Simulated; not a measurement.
TiGeSe$_{3}$

```xyz
5
Lattice="4.8560 0.0000 0.0000 0.0000 4.8560 0.0000 0.0000 0.0000 4.8560" Properties=species:S:1:pos:R:3 pbc="T T T"
Ti    0.0000    0.0000    0.0000
Ge    2.4280    2.4280    2.4280
Se    0.0000    2.4280    2.4280
Se    2.4280    0.0000    2.4280
Se    2.4280    2.4280    0.0000
```

Space group Pm-3m; a cell that goes back to a database of computed crystals (as listed there, or changed since), not necessarily the ambient phase; started from the KZnF3-221 prototype, which need not be the ambient phase; computed without spin polarisation.

These are results of an electronic-structure code, DFT, r2SCAN+rVV10, plane waves, PAW, not measurements.

### Predict the valence pseudo-density and electron localisation function between the atoms.

Ge–Se (2.43 Å): the density is about 0.56 e/Å³ at the midpoint, with its minimum of 0.47 e/Å³ about 1.1 Å from Ge; the ELF is about 0.65 at the midpoint.
Ti–Se (3.43 Å): ρ is about 0.1 e/Å³ halfway, with its minimum of 0.08 e/Å³ about 1.5 Å from Ti; the ELF is about 0.45 at the midpoint and 0.05 at its lowest between the atoms.

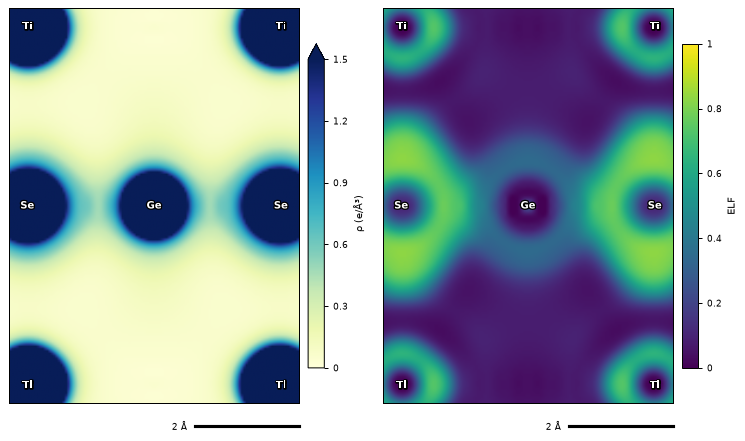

Computed valence pseudo-density and electron localisation function on the (101) plane of the conventional cell, in this order. 

Core electrons are frozen (PAW), and the valence fields are smoothed inside the atomic spheres.

Timing: the r2SCAN+rVV10 relaxation behind this (5 atoms in its input) needed 3.4 min of wall time on 2 threads of Intel Xeon at 2.5 GHz (Skylake/Cascade Lake), with a peak memory of 0.81 GiB. Command: `dft run input.yaml --threads 2 --pin off --max-ram 2211MiB --backend cpu --events-out ev --progress --plain --runs-dir out`. The host was shared with other jobs. The program was a development build.
